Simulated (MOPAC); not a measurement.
**C3H6S (SMILES CC1CS1) at MNDO**

What is the vertical ionisation energy of C3H6S at MNDO? 

The results are computed with MOPAC 23.2.5.

6 further runs of the same task are left out: 1 that didn't finish, 5 set aside as unsound or not needed.

### 1 The system as given

C3H6S has 10 atoms, charge 0, and is taken as a singlet. As SMILES, `CC1CS1`. Geometry: optimised at MNDO.

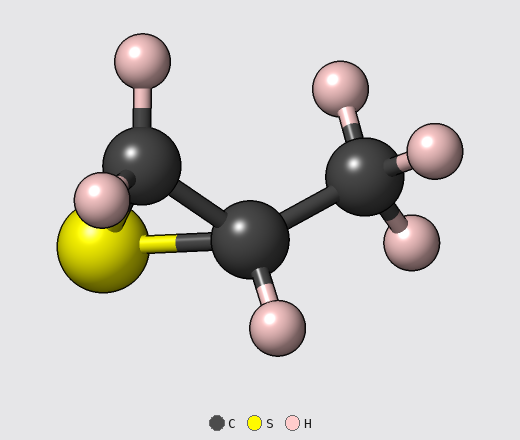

The structure, seen from a chosen angle (carbon dark grey, sulfur yellow, hydrogen pink).

### 2 The harmonic vibrations at MNDO

Input file c3h6s.mop:

```
singlet force thermo mndo aux(precision=6) threads=1
C3H6S

C     -0.784439 +1     1.007026 +1     0.147628 +1
C      0.057736 +1    -0.055553 +1    -0.521369 +1
C      0.919590 +1    -1.043038 +1     0.248694 +1
S     -0.441497 +1    -1.732011 +1    -0.580395 +1
H     -1.587607 +1     1.348410 +1    -0.537279 +1
H     -1.265540 +1     0.650271 +1     1.080249 +1
H     -0.158098 +1     1.886496 +1     0.404744 +1
H      0.494020 +1     0.326959 +1    -1.460435 +1
H      0.914665 +1    -1.035766 +1     1.345336 +1
H      1.925697 +1    -1.267341 +1    -0.126762 +1
```

On the command line:

```bash
mopac c3h6s.mop
```

c3h6s.out:

```text
MOPAC v23.2.5
MNDO CALCULATION RESULTS
[...]
           Empirical Formula: C3 H6 S  =    10 atoms
      MOLECULAR POINT GROUP   :   C1
[...]
 DIPOLE           X         Y         Z       TOTAL
 POINT-CHG.    -0.180     0.051    -0.016     0.187
 HYBRID        -0.395     0.290    -1.425     1.507
 SUM           -0.574     0.342    -1.441     1.588
          GRADIENT NORM =   0.00794
[...]
          ZERO POINT ENERGY      54.973 KCAL/MOL
[...]
 FREQUENCY           136.37         C  1 -- H  7         +31.1% (449.5%)      0.0%
[...]
 FREQUENCY           308.67         C  1 -- C  2         +20.4% (203.6%)      0.0%
[...]
 FREQUENCY          3311.19         C  2 -- H  8         +87.7% ( 94.9%)    100.0%
[...]
 FREQUENCY          3336.23         C  3 -- H 10         +47.7% ( 71.1%)     97.7%
[...]
 FREQUENCY          3343.48         C  1 -- H  6         +38.1% ( 59.8%)     97.1%
[...]
 FREQUENCY          3382.63         C  3 -- H  9         +51.3% ( 70.9%)     96.7%
[...]
   TEMP. (K)   PARTITION FUNCTION   H.O.F.    ENTHALPY  HEAT CAPACITY ENTROPY
                                   KCAL/MOL   CAL/MOLE    CAL/K/MOL  CAL/K/MOL
 298.00  VIB.     0.3417D+01                  1126.3170     9.2062     6.2213
         ROT.     0.5670D+05                   888.2803     2.9808    24.7317
         INT.     0.1937D+06                  2014.5973    12.1870    30.9530
         TRA.     0.6172D+27                  1480.4672     4.9680    38.8239
         TOT.                       11.215    3495.0645    17.1550    69.7769
 200.00  VIB.     0.1912D+01                   434.0473     5.1198     3.4584
         ROT.     0.3117D+05                   596.1613     2.9808    23.5430
[...]
           FORCE CONSTANT IN CARTESIAN COORDINATES (Millidynes/A)
    ATOM   CHEMICAL       X               Y               Z
   NUMBER   SYMBOL  FORCE CONSTANT  FORCE CONSTANT  FORCE CONSTANT
      1       C        9.221360        9.107392        9.011688
      2       C       10.226998        8.563168        6.004597
      3       C        7.879779       10.592148        6.142183
      4       S        1.797320        1.965819        6.499578
      5       H        1.448662        4.793564        1.290546
      6       H        1.619151        3.476268        2.475688
      7       H        1.435991        0.788773        5.280172
      8       H        1.579630        3.723771        2.334284
      9       H        1.835456        5.168460        0.665113
     10       H        4.269628        0.830539        2.557153
[...]
 * JOB ENDED NORMALLY *
[...]
```

It took 0.14 s on 1 thread of Arm Neoverse N1, shared host.

### 3 The doublet cation: the energy at MNDO

Input file c3h6s.mop:

```
1SCF DISP DOUBLET CHARGE=1 UHF MNDO THREADS=1 AUX(PRECISION=6)
job C3H6S

C -0.784439 1 1.007026 1 0.147628 1
C 0.057736 1 -0.055553 1 -0.521369 1
C 0.919590 1 -1.043038 1 0.248694 1
S -0.441497 1 -1.732011 1 -0.580395 1
H -1.587607 1 1.348410 1 -0.537279 1
H -1.265540 1 0.650271 1 1.080249 1
H -0.158098 1 1.886496 1 0.404744 1
H 0.494020 1 0.326959 1 -1.460435 1
H 0.914665 1 -1.035766 1 1.345336 1
H 1.925697 1 -1.267341 1 -0.126762 1
```

On the command line:

```bash
mopac c3h6s.mop
```

c3h6s.out:

```text
MOPAC v23.2.5
MNDO CALCULATION RESULTS
[...]
           Empirical Formula: C3 H6 S  =    10 atoms
      MOLECULAR POINT GROUP   :   C1
[...]
     SCF FIELD WAS ACHIEVED
[...]
                              SUM =        223.22525 KCAL/MOL = FINAL HEAT OF FORMATION
          TOTAL ENERGY            =       -687.93889 EV
          ELECTRONIC ENERGY       =      -2206.26192 EV
          CORE-CORE REPULSION     =       1518.32303 EV
          COSMO AREA              =        111.93 SQUARE ANGSTROMS
          COSMO VOLUME            =         99.22 CUBIC ANGSTROMS
          IONIZATION POTENTIAL    =         17.520528 EV
          ALPHA SOMO LUMO (EV)    =        -17.598 -6.023
          BETA  SOMO LUMO (EV)    =        -17.521 -8.742
          NO. OF ALPHA ELECTRONS  =         12
          NO. OF BETA  ELECTRONS  =         11
          MOLECULAR WEIGHT        =         74.1404         POINT GROUP:  C1
[...]
                             CARTESIAN COORDINATES
   1    C       -0.784439000     1.007026000     0.147628000
   2    C        0.057736000    -0.055553000    -0.521369000
   3    C        0.919590000    -1.043038000     0.248694000
   4    S       -0.441497000    -1.732011000    -0.580395000
   5    H       -1.587607000     1.348410000    -0.537279000
   6    H       -1.265540000     0.650271000     1.080249000
   7    H       -0.158098000     1.886496000     0.404744000
   8    H        0.494020000     0.326959000    -1.460435000
   9    H        0.914665000    -1.035766000     1.345336000
  10    H        1.925697000    -1.267341000    -0.126762000
           Empirical Formula: C3 H6 S  =    10 atoms
[...]
              NET ATOMIC CHARGES AND DIPOLE CONTRIBUTIONS
  ATOM NO.   TYPE          CHARGE      No. of ELECS.   s-Pop       p-Pop
    1          C           0.030013        3.9700     1.21659     2.75339
    2          C          -0.178662        4.1787     1.26424     2.91442
    3          C          -0.153332        4.1533     1.26436     2.88897
    4          S           0.734789        5.2652     1.90225     3.36296
    5          H           0.051767        0.9482     0.94823
    6          H           0.030675        0.9693     0.96933
    7          H           0.069665        0.9303     0.93033
    8          H           0.137525        0.8625     0.86247
    9          H           0.139213        0.8608     0.86079
   10          H           0.138346        0.8617     0.86165
 DIPOLE           X         Y         Z       TOTAL
 POINT-CHG.    -0.069    -1.864    -0.495     1.930
 HYBRID         0.855     0.720     0.235     1.143
 SUM            0.787    -1.144    -0.260     1.412
[...]
                    (S**2)  =    0.761357
[...]
 * JOB ENDED NORMALLY *
[...]
```

It took 0.04 s on 1 thread of Arm Neoverse N1, shared host.

### 4 Outcome

Level: MNDO.

| quantity | value |
| --- | --- |
| run 2, MNDO: heat of formation | 11.2 kcal/mol |
| run 2, MNDO: lowest harmonic wavenumber | 136 cm⁻¹ |
| run 2, MNDO: highest harmonic wavenumber | 3383 cm⁻¹ |
| run 2, MNDO: zero-point energy | 230.0 kJ/mol |
| doublet cation: total energy | -25.28129 Eh |
| doublet cation: HOMO energy (over α and β) | -17.52 eV |
| doublet cation: LUMO energy (over α and β) | -8.74 eV |
| doublet cation: heat of formation | 223.2 kcal/mol |
| doublet cation: ⟨S²⟩ | 0.761 |
| vertical ionisation energy (to the doublet cation) | 9.194 eV |

In words: The vertical ionisation energy comes to 9.19 eV (887 kJ/mol). All 24 modes (run 2, MNDO) are real, so the shape is a minimum at this level.
